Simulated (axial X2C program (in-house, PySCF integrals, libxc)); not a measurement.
Relativistic diatomic calculation, with input and output: NoP

NoP, single determinant with Ω = 1/2 (not the lowest found). The distance is the PBE0 minimum at charge 0. Computed at this level: expectation values, HF and Kohn-Sham, two-component X2C with atomic mean-field Coulomb and Gaunt terms, No dyall-cv3z, P dyall-v3z (cores contracted) (axial X2C program (in-house, PySCF integrals, libxc)).

**Input**
```
{"zs": [102, 15], "q": 0, "bas": ["dyall-cv3z", "dyall-v3z"], "r0": 2.78, "levels": ["PBE0", "HF", "TPSSh", "BP86", "PBE"], "nst": 2}
```

The line is the task of a batch: nuclear charges, charge, bases, the levels to run, a first guess of the distance and further settings. This report covers the levels named above. The log is that of the reference distance, started from orbitals converged before.

Launched within a batch (the task file carries these settings):
```bash
python <driver script> task.json out
```

**Output**
```
two-component X2C + atomic mean field  PBE0
basis functions 264  fitting functions 1261  grid points 5083
iter        total energy     max residual
   1     -37032.926801640     6.84e-05
   2     -37032.926801641     1.51e-06
converged
one-electron -50657.13081797  Coulomb 13986.00913664  exact exchange -151.64391267  xc functional -466.56551259  nuclear repulsion 300.75822166  atomic mean-field constant -44.35391671
```

**Expectation values by level of theory**

```csv
quantity,PBE0,HF,TPSSh,BP86,PBE
effective field for an electron dipole moment (GV/cm),−94.9,−252,−56.0,−45.4,−43.1
field gradient at the first nucleus (a.u.),−2.27,−5.13,−2.43,−2.53,−2.57
field gradient at the second nucleus (a.u.),0.940,0.943,0.813,0.961,0.920
"A∥/gI, first nucleus (MHz)",12000,24500,7110,5230,5110
"A∥/gI, second nucleus (MHz)",611,399,579,616,626
```

Each column comes from one determinant, in a basis with contracted cores. The levels disagree widely: the effective field runs from −252 to −43.1 GV/cm, A∥/gI at the first nucleus runs from 5110 to 24500 MHz and the field gradient at the first nucleus runs from −5.13 to −2.27 a.u. They may not all have settled in the same state, and these values aren't reliable properties of the molecule.

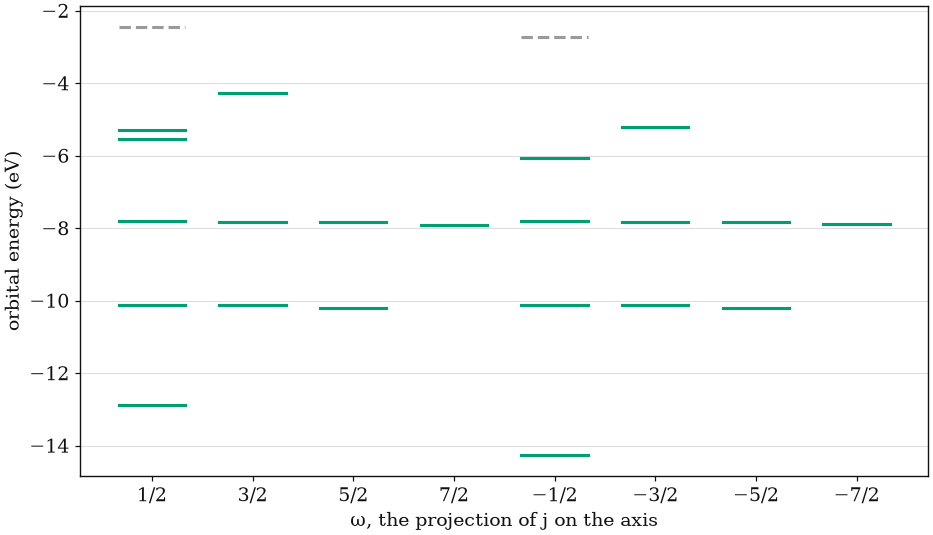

**Figure 1.** Orbital energies (PBE0) near the frontier at 2.69 Å, filled (solid) and empty (dashed). The highest filled spinor (3/2; 70 % P p, 17 % No d) lies at −4.27 eV, the lowest empty one (−1/2; 49 % No s, 21 % P p) at −2.72 eV.

**Key numbers**

- outcome: converged; the levels of theory disagree widely
- hardware: 1 thread of AMD EPYC (Zen 3), 192 GiB of memory available, shared host
- wall time: 12 s
- peak memory: 0.53 GiB
